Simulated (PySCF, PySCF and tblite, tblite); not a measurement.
# trans-1,2-dimethylcyclohexane (C₈H₁₆): conformers and averaged spectra

Which conformers does trans-1,2-dimethylcyclohexane (C₈H₁₆) (`C[C@@H]1CCCC[C@H]1C`) populate, and what do their averaged NMR parameters look like?

Computed with tblite 0.8.0 (tight binding) and PySCF 2.14.0 (DFT, with response routines of our own); each step states its level. Atoms count from 0 throughout.

### Step 1. The starting structure

24 atoms, charge 0, multiplicity 1; geometry from: MMFF94s geometry.

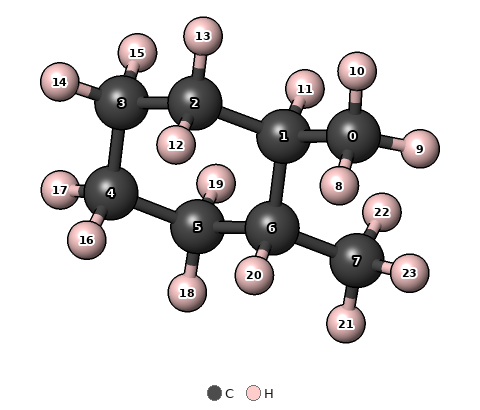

The starting geometry (carbon dark grey, hydrogen pink), atoms numbered.

### Step 2. GFN2-xTB relaxation, conformer 1

What the job is given:

```
{"job": {"xc": "GFN2-xTB", "basis": "xTB", "kind": "relax"}, "charge": 0, "multiplicity": 1}
C     -1.741400     1.558200     0.086200
C     -0.549900     0.687600     0.427100
C      0.760500     1.456200     0.151400
C      1.994200     0.642700     0.453700
C      1.984100    -0.693800    -0.276900
C      0.706400    -1.481600    -0.003300
C     -0.554300    -0.664800    -0.324300
C     -1.786300    -1.506500     0.003700
H     -1.811600     1.728400    -0.991500
H     -2.691000     1.103600     0.424900
H     -1.678200     2.535100     0.577600
H     -0.587400     0.476500     1.517600
H      0.770700     1.764100    -0.896700
H      0.779000     2.380400     0.739800
H      2.888800     1.212300     0.194100
H      2.044900     0.450100     1.554200
H      2.070400    -0.504500    -1.359100
H      2.857700    -1.291100     0.007400
H      0.722600    -2.399700    -0.588700
H      0.706800    -1.782500     1.060400
H     -0.564900    -0.457400    -1.395900
H     -1.734600    -2.486300    -0.489700
H     -1.884000    -1.671700     1.089900
H     -2.714100    -1.035700    -0.357100
```

Started as:

```console
> OMP_NUM_THREADS=1 python ens_run.py task.json out
```

One launch serves the whole session.

What it wrote:

```text
step      E/eV     max force
  0    -688.88639    1.114
  1    -688.93077    0.209
  2    -688.93477    0.126
  3    -688.93953    0.146
  4    -688.94286    0.146
  5    -688.94629    0.142
  6    -688.94816    0.112
  7    -688.94949    0.088
  8    -688.95045    0.071
  9    -688.95125    0.071
 10    -688.95194    0.059
 11    -688.95264    0.069
 12    -688.95333    0.059
 13    -688.95386    0.051
 14    -688.95418    0.026
 15    -688.95418    0.026
 16    -688.95431    0.024
 17    -688.95464    0.023
 18    -688.95473    0.024
 19    -688.95506    0.028
 20    -688.95523    0.026
 21    -688.95540    0.026
 22    -688.95555    0.028
 23    -688.95572    0.029
 24    -688.95586    0.025
 25    -688.95597    0.020
 26    -688.95605    0.023
 27    -688.95613    0.020
 28    -688.95622    0.016
 29    -688.95628    0.015
 30    -688.95633    0.013
 31    -688.95636    0.014
 32    -688.95639    0.013
 33    -688.95642    0.011
 34    -688.95644    0.011
 35    -688.95646    0.010
 36    -688.95648    0.006
 37    -688.95648    0.006
 38    -688.95649    0.006
 39    -688.95650    0.008
 40    -688.95651    0.007
 41    -688.95651    0.007
 42    -688.95652    0.008
 43    -688.95653    0.007
 44    -688.95655    0.009
 45    -688.95657    0.010
 46    -688.95659    0.015
 47    -688.95663    0.017
 48    -688.95667    0.016
 49    -688.95672    0.013
 50    -688.95674    0.009
 51    -688.95676    0.008
 52    -688.95677    0.008
 53    -688.95678    0.005
 54    -688.95678    0.004
 55    -688.95679    0.004
```

The energy fell by 0.070 eV, and the atoms moved 0.04 Å (root mean square).

### Step 3. GFN2-xTB relaxation, conformer 2

What the job is given:

```
{"job": {"xc": "GFN2-xTB", "basis": "xTB", "kind": "relax"}, "charge": 0, "multiplicity": 1}
C      0.405700    -2.132200    -0.561100
C      0.562500    -0.938500     0.388000
C     -0.726300    -0.671800     1.171200
C     -1.819600    -0.018500     0.295800
C     -1.317400     1.226900    -0.393500
C     -0.043600     0.963900    -1.197000
C      1.072500     0.316200    -0.356300
C      1.695300     1.332500     0.622900
H      1.350900    -2.365500    -1.054200
H      0.078800    -3.025400    -0.007800
H     -0.349800    -1.937300    -1.339800
H      1.326000    -1.247400     1.130400
H     -1.125400    -1.597800     1.611600
H     -0.516300    -0.006200     2.012500
H     -2.180100    -0.737500    -0.438600
H     -2.684300     0.229300     0.943100
H     -2.092800     1.607400    -1.072900
H     -1.140200     2.012600     0.338700
H     -0.278900     0.314400    -2.036400
H      0.326000     1.906900    -1.622600
H      1.873300     0.019200    -1.032600
H      2.081800     2.194800     0.074400
H      0.973500     1.704300     1.365800
H      2.516600     0.869400     1.166000
```

What it wrote:

```text
step      E/eV     max force
  0    -688.81555    0.877
  1    -688.84598    0.245
  2    -688.85113    0.163
  3    -688.85605    0.124
  4    -688.85910    0.123
  5    -688.86161    0.087
  6    -688.86286    0.089
  7    -688.86384    0.071
  8    -688.86463    0.054
  9    -688.86535    0.053
 10    -688.86602    0.051
 11    -688.86671    0.055
 12    -688.86747    0.061
 13    -688.86822    0.065
 14    -688.86884    0.055
 15    -688.86931    0.050
 16    -688.86968    0.040
 17    -688.86968    0.040
 18    -688.86985    0.030
 19    -688.87010    0.026
 20    -688.87020    0.026
 21    -688.87039    0.024
 22    -688.87049    0.025
 23    -688.87060    0.021
 24    -688.87069    0.020
 25    -688.87076    0.017
 26    -688.87082    0.016
 27    -688.87086    0.015
 28    -688.87091    0.012
 29    -688.87095    0.012
 30    -688.87099    0.013
 31    -688.87102    0.014
 32    -688.87106    0.014
 33    -688.87110    0.014
 34    -688.87114    0.013
 35    -688.87116    0.010
 36    -688.87118    0.009
 37    -688.87120    0.009
 38    -688.87121    0.007
 39    -688.87122    0.005
 40    -688.87122    0.006
 41    -688.87123    0.006
 42    -688.87124    0.004
 43    -688.87124    0.005
 44    -688.87124    0.005
 45    -688.87125    0.007
 46    -688.87126    0.007
 47    -688.87127    0.005
 48    -688.87128    0.005
 49    -688.87128    0.005
 50    -688.87129    0.005
 51    -688.87129    0.005
 52    -688.87130    0.006
 53    -688.87131    0.006
 54    -688.87132    0.005
 55    -688.87132    0.005
 56    -688.87133    0.005
 57    -688.87133    0.004
 58    -688.87133    0.004
 59    -688.87134    0.006
 60    -688.87135    0.004
 61    -688.87135    0.002
```

Relaxing gained 0.056 eV and moved the atoms by 0.04 Å on average (rms).

### Step 4. DFT optimisation, start 1: PBE0-D3(BJ)/def2-SVP

What the job is given:

```
{"job": {"kind": "geom", "xc": "PBE0", "basis": "def2-SVP", "d3": "d3bj", "grid": 1, "maxiter": 40}, "charge": 0, "multiplicity": 1}
C     -1.749217     1.541765     0.113466
C     -0.536220     0.673786     0.444177
C      0.748916     1.444911     0.129026
C      1.991542     0.631929     0.473396
C      1.982403    -0.686083    -0.291205
C      0.709369    -1.463563     0.022454
C     -0.545496    -0.656864    -0.323759
C     -1.789768    -1.490708    -0.023051
H     -1.826864     1.693399    -0.961401
H     -2.670059     1.086785     0.467002
H     -1.652423     2.515994     0.588540
H     -0.551008     0.450236     1.517467
H      0.763271     1.693324    -0.935208
H      0.756222     2.383031     0.689020
H      2.889571     1.203366     0.228189
H      2.007277     0.428326     1.546881
H      2.030305    -0.483256    -1.363860
H      2.857804    -1.282296    -0.024131
H      0.704145    -2.401892    -0.537160
H      0.690876    -1.711340     1.086723
H     -0.527785    -0.433439    -1.396970
H     -1.708386    -2.467416    -0.495918
H     -1.897373    -1.639861     1.049515
H     -2.688837    -1.010368    -0.398331
```

What it wrote:

```text
step      E/eV     max force
  0     -8542.13723   0.9837
  1     -8542.20573   0.1913
  2     -8542.20738   0.0193
```

Run time: 59 s. Hardware: 1 thread of Arm Neoverse V1, shared host; peak memory 0.85 GiB.

Relaxing gained 0.070 eV and moved the atoms by 0.03 Å on average (rms).

### Step 5. DFT optimisation, start 2: PBE0-D3(BJ)/def2-SVP

What the job is given:

```
{"job": {"kind": "geom", "xc": "PBE0", "basis": "def2-SVP", "d3": "d3bj", "grid": 1, "maxiter": 40}, "charge": 0, "multiplicity": 1}
C      0.393531    -2.122462    -0.554919
C      0.559568    -0.936348     0.395516
C     -0.734944    -0.650677     1.164757
C     -1.817675    -0.038129     0.282196
C     -1.307413     1.240241    -0.372359
C     -0.049985     0.953759    -1.186773
C      1.062026     0.314613    -0.347729
C      1.684556     1.325138     0.616027
H      1.339667    -2.352246    -1.040878
H      0.070805    -3.003586    -0.003922
H     -0.341878    -1.916443    -1.327005
H      1.326114    -1.217300     1.128709
H     -1.100949    -1.580671     1.606267
H     -0.519638     0.036429     1.985819
H     -2.115674    -0.749565    -0.489959
H     -2.701035     0.179216     0.887249
H     -2.076976     1.657896    -1.025829
H     -1.091655     1.983131     0.397567
H     -0.308544     0.283239    -2.009056
H      0.323064     1.881001    -1.628184
H      1.855189    -0.004137    -1.035722
H      2.062894     2.184979     0.066955
H      0.961886     1.679193     1.345192
H      2.515330     0.872493     1.153637
```

What it wrote:

```text
step      E/eV     max force
  0     -8542.04483   0.6634
  1     -8542.09610   0.1551
  2     -8542.09714   0.0093
```

Wall time 59 s (1 thread of Arm Neoverse V1, shared host); peak memory 0.87 GiB.

Gain 0.052 eV; displacement 0.03 Å root mean square.

### Step 6. Shieldings, conformer 1: PBE0/pcSseg-1 in chloroform

What the job is given:

```
{"job": {"xc": "PBE0", "basis": "pcSseg-1", "solvent": "chloroform", "kind": "nmr", "pop": true}, "charge": 0, "multiplicity": 1}
C     -1.753671     1.546638     0.107326
C     -0.539998     0.684040     0.428730
C      0.753976     1.448491     0.140355
C      2.002111     0.638467     0.460952
C      1.992383    -0.692563    -0.278446
C      0.714703    -1.467341     0.011381
C     -0.549999    -0.667186    -0.308261
C     -1.794717    -1.495503    -0.016913
H     -1.827882     1.728573    -0.977847
H     -2.695475     1.084554     0.434732
H     -1.678768     2.527448     0.601776
H     -0.556352     0.457288     1.514023
H      0.765244     1.729882    -0.929697
H      0.754939     2.395767     0.705489
H      2.908331     1.215014     0.212814
H      2.042493     0.448975     1.549113
H      2.064393    -0.504557    -1.365225
H      2.875836    -1.294158    -0.008615
H      0.702970    -2.414479    -0.553854
H      0.691885    -1.748512     1.081313
H     -0.533527    -0.440397    -1.393554
H     -1.734848    -2.478373    -0.509245
H     -1.900772    -1.674445     1.066083
H     -2.714991    -1.007857    -0.367569
```

What it wrote:

```text
coarse grid: 18608 points
cycle   1  E = -313.9643667940  dE =  6.867e-01  |g| = 4.618e-01  |ddm| = 4.133e+00
cycle   2  E = -313.9492504137  dE =  1.512e-02  |g| = 5.347e-01  |ddm| = 9.421e-01
cycle   3  E = -314.0253660036  dE = -7.612e-02  |g| = 4.294e-02  |ddm| = 5.308e-01
cycle   4  E = -314.0256600770  dE = -2.941e-04  |g| = 2.298e-02  |ddm| = 6.009e-02
cycle   5  E = -314.0257808403  dE = -1.208e-04  |g| = 3.942e-03  |ddm| = 2.143e-02
cycle   6  E = -314.0257844721  dE = -3.632e-06  |g| = 3.517e-04  |ddm| = 3.428e-03
final grid: 175616 points
cycle   7  E = -314.0774817919  dE = -7.042e-05  |g| = 9.441e-03  |ddm| = 4.281e-02
cycle   8  E = -314.0774727098  dE =  9.082e-06  |g| = 1.122e-02  |ddm| = 1.933e-02
cycle   9  E = -314.0775056948  dE = -3.299e-05  |g| = 7.188e-04  |ddm| = 1.056e-02
cycle  10  E = -314.0775057985  dE = -1.037e-07  |g| = 2.628e-04  |ddm| = 9.371e-04
cycle  11  E = -314.0775058145  dE = -1.593e-08  |g| = 4.237e-05  |ddm| = 2.180e-04
cycle  12  E = -314.0775058149  dE = -4.218e-10  |g| = 5.934e-06  |ddm| = 5.011e-05
converged SCF energy = -314.0775058149

GIAO shielding tensors (ppm)
atom      isotropic    diamagn.    paramagn.     s11        s22        s33       span
  0 C      163.046     246.375     -83.329    149.406    154.152    185.580     36.175
  1 C      144.049     246.813    -102.764    131.389    148.913    151.846     20.457
  2 C      147.021     247.449    -100.428    139.383    140.475    161.204     21.821
  3 C      155.489     246.482     -90.992    152.374    155.633    158.461      6.087
  4 C      155.488     246.432     -90.945    152.385    155.624    158.455      6.070
  5 C      147.018     247.464    -100.446    139.384    140.464    161.205     21.821
  6 C      144.053     246.692    -102.639    131.390    148.915    151.852     20.462
  7 C      163.051     246.365     -83.314    149.405    154.159    185.589     36.184
  8 H       30.770      30.325       0.445     27.353     28.303     36.654      9.301
  9 H       29.847      30.157      -0.309     24.293     29.146     36.103     11.810
 10 H       30.454      29.373       1.081     26.026     28.095     37.240     11.214
 11 H       30.642      33.552      -2.910     27.888     29.915     34.123      6.235
 12 H       30.434      31.841      -1.406     26.738     29.556     35.010      8.272
 13 H       29.799      31.155      -1.355     24.602     29.047     35.749     11.147
 14 H       29.672      28.840       0.832     24.610     27.399     37.008     12.398
 15 H       30.059      30.383      -0.324     26.439     27.839     35.898      9.459
 16 H       30.059      30.426      -0.366     26.439     27.841     35.898      9.459
 17 H       29.672      28.840       0.832     24.608     27.400     37.007     12.399
 18 H       29.800      31.193      -1.392     24.603     29.048     35.750     11.147
 19 H       30.434      31.878      -1.444     26.738     29.556     35.009      8.270
 20 H       30.642      33.513      -2.871     27.888     29.916     34.123      6.236
 21 H       30.455      29.409       1.046     26.027     28.098     37.240     11.213
 22 H       30.771      30.312       0.459     27.353     28.304     36.655      9.302
 23 H       29.848      30.189      -0.341     24.295     29.143     36.106     11.811
```

Run time: 43 s. Hardware: 1 thread of Arm Neoverse V1, shared host; peak memory 1.2 GiB.

This run: HOMO -8.15 eV, LUMO 1.68 eV; dipole 0.05 D.

### Step 7. Single-point energy, conformer 1: B3LYP/def2-SVPD in chloroform

The job, as its differences from that of step 6:

```diff
@@ -1,2 +1,2 @@
-{"job": {"xc": "PBE0", "basis": "pcSseg-1", "solvent": "chloroform", "kind": "nmr", "pop": true}, "charge": 0, "multiplicity": 1}
+{"job": {"xc": "B3LYP", "basis": "def2-SVPD", "solvent": "chloroform", "kind": "sp"}, "charge": 0, "multiplicity": 1}
 C     -1.753671     1.546638     0.107326
```

What it wrote:

```text
coarse grid: 18608 points
cycle   1  E = -314.1570146855  dE =  5.441e-01  |g| = 5.190e-01  |ddm| = 9.700e+00
cycle   2  E = -314.1157750259  dE =  4.124e-02  |g| = 6.576e-01  |ddm| = 2.366e+00
cycle   3  E = -314.2349198662  dE = -1.191e-01  |g| = 5.579e-02  |ddm| = 1.309e+00
cycle   4  E = -314.2354757991  dE = -5.559e-04  |g| = 2.878e-02  |ddm| = 2.272e-01
cycle   5  E = -314.2356706870  dE = -1.949e-04  |g| = 5.281e-03  |ddm| = 6.232e-02
cycle   6  E = -314.2356774774  dE = -6.790e-06  |g| = 5.491e-04  |ddm| = 1.623e-02
final grid: 175616 points
cycle   7  E = -314.3031716947  dE = -9.429e-05  |g| = 6.087e-03  |ddm| = 3.375e-01
cycle   8  E = -314.3031661705  dE =  5.524e-06  |g| = 7.598e-03  |ddm| = 3.305e-02
cycle   9  E = -314.3031817601  dE = -1.559e-05  |g| = 5.280e-04  |ddm| = 1.532e-02
cycle  10  E = -314.3031818155  dE = -5.535e-08  |g| = 2.518e-04  |ddm| = 2.277e-03
cycle  11  E = -314.3031818304  dE = -1.487e-08  |g| = 4.389e-05  |ddm| = 5.554e-04
cycle  12  E = -314.3031818308  dE = -4.686e-10  |g| = 6.374e-06  |ddm| = 1.511e-04
converged SCF energy = -314.3031818308
```

It took 32 s on 1 thread of Arm Neoverse V1, shared host; peak memory 1.2 GiB.

In short: HOMO -7.91 eV, LUMO 0.69 eV; dipole 0.10 D.

### Step 8. Shieldings, conformer 2: PBE0/pcSseg-1 in chloroform

What the job is given:

```
{"job": {"xc": "PBE0", "basis": "pcSseg-1", "solvent": "chloroform", "kind": "nmr", "pop": false}, "charge": 0, "multiplicity": 1}
C      0.391477    -2.122594    -0.567847
C      0.559503    -0.944023     0.387048
C     -0.727919    -0.652382     1.170003
C     -1.817745    -0.028193     0.303101
C     -1.314168     1.231411    -0.393410
C     -0.043555     0.951304    -1.190578
C      1.066775     0.320307    -0.338897
C      1.683813     1.326682     0.628335
H      1.340562    -2.356708    -1.074750
H      0.069317    -3.025968    -0.026457
H     -0.357228    -1.926408    -1.350501
H      1.334553    -1.233002     1.119453
H     -1.093753    -1.582259     1.636940
H     -0.499490     0.034666     2.003204
H     -2.153323    -0.755099    -0.457210
H     -2.704467     0.198948     0.917109
H     -2.092452     1.641884    -1.057324
H     -1.117920     2.011653     0.362669
H     -0.290573     0.273663    -2.026155
H      0.331221     1.878886    -1.654880
H      1.870565     0.001051    -1.026280
H      2.079422     2.201307     0.088379
H      0.957166     1.700015     1.366150
H      2.516483     0.874623     1.189454
```

What it wrote:

```text
coarse grid: 18608 points
cycle   1  E = -313.9570577447  dE =  6.726e-01  |g| = 4.675e-01  |ddm| = 4.112e+00
cycle   2  E = -313.9350089192  dE =  2.205e-02  |g| = 5.663e-01  |ddm| = 9.613e-01
cycle   3  E = -314.0188300524  dE = -8.382e-02  |g| = 5.195e-02  |ddm| = 5.621e-01
cycle   4  E = -314.0193150254  dE = -4.850e-04  |g| = 2.109e-02  |ddm| = 6.677e-02
cycle   5  E = -314.0194129328  dE = -9.791e-05  |g| = 5.469e-03  |ddm| = 2.054e-02
cycle   6  E = -314.0194200394  dE = -7.107e-06  |g| = 4.190e-04  |ddm| = 4.840e-03
final grid: 175616 points
cycle   7  E = -314.0733517687  dE = -9.668e-05  |g| = 1.074e-02  |ddm| = 5.033e-02
cycle   8  E = -314.0733362160  dE =  1.555e-05  |g| = 1.336e-02  |ddm| = 2.217e-02
cycle   9  E = -314.0733822045  dE = -4.599e-05  |g| = 9.444e-04  |ddm| = 1.260e-02
cycle  10  E = -314.0733823821  dE = -1.775e-07  |g| = 2.937e-04  |ddm| = 1.198e-03
cycle  11  E = -314.0733824014  dE = -1.932e-08  |g| = 7.179e-05  |ddm| = 2.567e-04
cycle  12  E = -314.0733824026  dE = -1.222e-09  |g| = 7.422e-06  |ddm| = 7.595e-05
cycle  13  E = -314.0733824026  dE = -1.205e-11  |g| = 2.914e-06  |ddm| = 1.021e-05
converged SCF energy = -314.0733824026

GIAO shielding tensors (ppm)
atom      isotropic    diamagn.    paramagn.     s11        s22        s33       span
  0 C      163.975     246.910     -82.935    137.661    167.610    186.655     48.994
  1 C      149.459     245.742     -96.283    138.301    152.366    157.710     19.410
  2 C      156.566     246.675     -90.108    150.605    153.699    165.395     14.791
  3 C      161.969     246.501     -84.532    155.046    159.455    171.406     16.360
  4 C      161.957     246.470     -84.513    155.027    159.435    171.409     16.382
  5 C      156.583     246.672     -90.089    150.595    153.747    165.409     14.814
  6 C      149.480     245.737     -96.257    138.355    152.388    157.697     19.343
  7 C      163.975     246.911     -82.935    137.606    167.647    186.673     49.067
  8 H       30.412      29.877       0.535     25.887     28.025     37.325     11.438
  9 H       30.416      29.456       0.960     25.894     27.683     37.670     11.776
 10 H       29.660      30.739      -1.079     25.456     29.782     33.741      8.285
 11 H       29.971      33.008      -3.037     25.695     28.718     35.499      9.805
 12 H       30.152      30.900      -0.748     25.604     28.032     36.821     11.217
 13 H       29.557      31.440      -1.884     25.999     27.998     34.673      8.674
 14 H       29.818      30.552      -0.734     26.029     28.455     34.971      8.942
 15 H       30.026      29.113       0.913     24.945     27.566     37.567     12.622
 16 H       30.023      29.106       0.917     24.942     27.565     37.562     12.620
 17 H       29.821      30.541      -0.720     26.033     28.442     34.987      8.954
 18 H       29.554      31.439      -1.885     25.994     27.988     34.680      8.686
 19 H       30.154      30.901      -0.747     25.605     28.041     36.816     11.211
 20 H       29.973      33.009      -3.036     25.695     28.727     35.498      9.803
 21 H       30.413      29.451       0.962     25.893     27.679     37.667     11.775
 22 H       29.660      30.736      -1.076     25.455     29.782     33.743      8.287
 23 H       30.415      29.875       0.540     25.887     28.029     37.328     11.441
```

Wall time 45 s (1 thread of Arm Neoverse V1, shared host); peak memory 1.2 GiB.

In short: HOMO -8.03 eV, LUMO 1.37 eV; dipole 0.04 D.

### Step 9. Single-point energy, conformer 2: B3LYP/def2-SVPD in chloroform

The job, as its differences from that of step 8:

```diff
@@ -1,2 +1,2 @@
-{"job": {"xc": "PBE0", "basis": "pcSseg-1", "solvent": "chloroform", "kind": "nmr", "pop": false}, "charge": 0, "multiplicity": 1}
+{"job": {"xc": "B3LYP", "basis": "def2-SVPD", "solvent": "chloroform", "kind": "sp"}, "charge": 0, "multiplicity": 1}
 C      0.391477    -2.122594    -0.567847
```

What it wrote:

```text
coarse grid: 18608 points
cycle   1  E = -314.1489785202  dE =  5.301e-01  |g| = 5.246e-01  |ddm| = 9.469e+00
cycle   2  E = -314.0972847088  dE =  5.169e-02  |g| = 6.945e-01  |ddm| = 2.348e+00
cycle   3  E = -314.2275269400  dE = -1.302e-01  |g| = 6.824e-02  |ddm| = 1.278e+00
cycle   4  E = -314.2284633159  dE = -9.364e-04  |g| = 2.642e-02  |ddm| = 2.961e-01
cycle   5  E = -314.2286203326  dE = -1.570e-04  |g| = 7.276e-03  |ddm| = 6.003e-02
cycle   6  E = -314.2286333957  dE = -1.306e-05  |g| = 5.382e-04  |ddm| = 2.195e-02
cycle   7  E = -314.2286334620  dE = -6.626e-08  |g| = 2.076e-04  |ddm| = 2.363e-03
final grid: 175616 points
cycle   8  E = -314.2984015158  dE = -1.149e-04  |g| = 7.125e-03  |ddm| = 3.527e-01
cycle   9  E = -314.2983929878  dE =  8.528e-06  |g| = 9.124e-03  |ddm| = 3.876e-02
cycle  10  E = -314.2984151036  dE = -2.212e-05  |g| = 8.741e-04  |ddm| = 1.727e-02
cycle  11  E = -314.2984152762  dE = -1.725e-07  |g| = 2.460e-04  |ddm| = 4.026e-03
cycle  12  E = -314.2984152894  dE = -1.322e-08  |g| = 7.817e-05  |ddm| = 6.362e-04
cycle  13  E = -314.2984152909  dE = -1.513e-09  |g| = 5.938e-06  |ddm| = 2.178e-04
cycle  14  E = -314.2984152909  dE = -9.436e-12  |g| = 1.810e-06  |ddm| = 2.822e-05
converged SCF energy = -314.2984152909
```

Run time: 39 s. Hardware: 1 thread of Arm Neoverse V1, shared host; peak memory 1.2 GiB.

Key values: HOMO -7.81 eV, LUMO 0.49 eV; dipole 0.04 D.

[end of part 1 of 2]
